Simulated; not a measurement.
# Which axis? Three views of BaZrSe₃

BaZrSe₃ (space group P4/mbm, No. 127); a = 7.153 Å and c = 5.364 Å. Cell and atoms were relaxed with PBEsol.

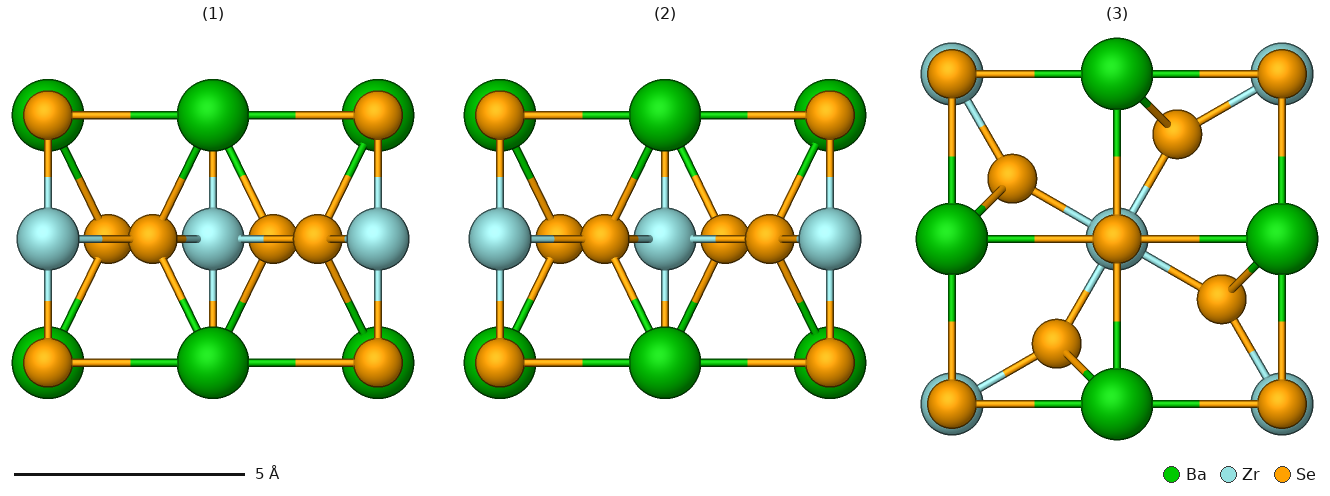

## Exercises

1. Which panel looks down c?

## Answers

1. Panel (3). Down c the outline of a tetragonal cell is a square, 7.15 Å on a side. The other two show rectangles of 7.15 by 5.36 Å.

Atoms that lie behind one another merge in such a view: the 27 balls drawn show at 13 places down a, 13 places down b and 13 places down c.

This arrangement was built for the calculation; it isn't taken from a measured crystal.

Cost of the run (cell relaxation, PBEsol, BaZrSe3, 10 atoms, k-mesh 8×6×6, cutoff 420 eV): 1.9 min of wall time on 4 threads of Arm Neoverse V2, shared host.
